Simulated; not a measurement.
# CH3BOS: vertical energies of changing the electron count

What does it cost to change the electron count of CH3BOS? Wanted for CH3BOS: vertical energies of changing the electron count.

Computed with an electronic-structure code through its Python package. Level of theory: MP2/def2-TZVPP.

## (1) Starting point

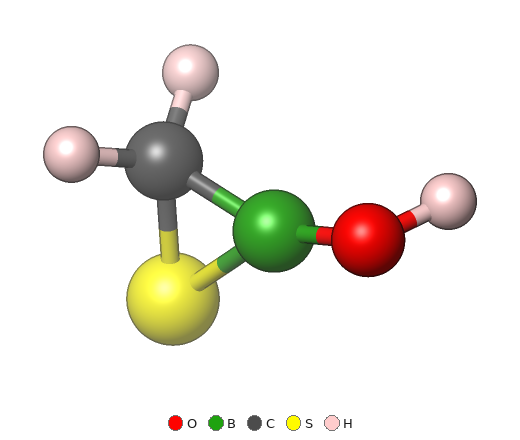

The starting structure, viewed from a chosen angle; oxygen red, boron green, carbon dark grey, sulfur yellow, hydrogen pink.

No structure file is read: the coordinates are typed or built in the script.

## (2) Script

File ch3bos.py:

```python
import dft as az
from ase import Atoms

BASIS_SET = "def2-TZVPP"
LEVEL = "MP2"


def single_point(molecule, charge=0, unpaired=0):
    calc = (
        molecule.calculation()
        .basis(gaussian=BASIS_SET)
        .correlation(LEVEL)
    )
    if charge:
        calc = calc.charge(charge)
    if unpaired:
        calc = calc.spin("collinear", total=unpaired)
    return calc.run().report["free_energy_ev"]

atoms = Atoms(["O", "B", "C", "S", "H", "H", "H"], positions=[
    (-1.004, 1.0771, -1.1796),
    (-0.3188, 0.0779, -0.484),
    (0.739, -0.3759, 0.5314),
    (0.1333, -1.8162, -0.0915),
    (-1.8293, 1.3053, -0.6279),
    (0.5033, -0.145, 1.5983),
    (1.8378, -0.1913, 0.2076),
])
molecule = az.Crystal.molecule_from_ase(atoms)

parent = single_point(molecule, 0, 0)
cation = single_point(molecule, 1, 1)
print(f"E(N)   = {parent:.5f} eV")
print(f"E(N-1) = {cation:.5f} eV  (1 unpaired)")
print(f"vertical ionisation energy {cation - parent:.3f} eV")
```

## (3) What the engine is handed

The package turns the script's settings into the engine's input (first run):

```yaml
crystal:
  periodic: [false, false, false]
  atoms:
    - { symbol: O, position_ang: [-1.004, 1.0771, -1.1796] }
    - { symbol: B, position_ang: [-0.3188, 0.0779, -0.484] }
    - { symbol: C, position_ang: [0.739, -0.3759, 0.5314] }
    - { symbol: S, position_ang: [0.1333, -1.8162, -0.0915] }
    - { symbol: H, position_ang: [-1.8293, 1.3053, -0.6279] }
    - { symbol: H, position_ang: [0.5033, -0.145, 1.5983] }
    - { symbol: H, position_ang: [1.8378, -0.1913, 0.2076] }
basis:
  gaussian:
    orbitals: def2-TZVPP
correlation:
  method: mp2
```

## (4) The run

On the command line:

```sh
> python ch3bos.py
```

Output:

```text
E(N)   = -14623.93927 eV
E(N-1) = -14614.95686 eV  (1 unpaired)
vertical ionisation energy 8.982 eV
```

Wall time 12 s (1 thread of Intel Xeon 6975P-C (Granite Rapids), shared host); peak memory 0.42 GiB.

## (5) What changed from run to run

The engine's inputs for the other runs:

Run 2, against run 1:

```diff
@@ -13,0 +14,4 @@
+magnetization:
+  spin_polarized: true
+  initial_magnetization: 1.0
+total_charge: 1.0
```

## (6) What each run gave

The 2 runs, in the order started:

```csv
run,system,unpaired or total moment,energy (eV),<S²>,iterations in all,CPU time (s)
1,CH3BOS,not set,-14623.9393,0.00,16,2.4
2,"CH3BOS, charge +1",1,-14614.9569,0.77,43,9.6
```

Totals carry meaning only in balanced differences at one level of theory.

## (7) What came out

| quantity | value |
| --- | --- |
| vertical ionisation energy | 8.982 eV |
| runs compared | 2 |

**Reading.** The ionisation energy is a difference of two total energies at the neutral geometry. At this unrelaxed geometry removing an electron costs 8.98 eV. The geometry is a force-field or estimated start, not a minimum of this method, and the basis set is short of its limit. All parts are taken at fixed geometry, without zero-point energy. At an unrelaxed start these energies can be a whole eV from those at the minimum, and a small affinity can change sign.
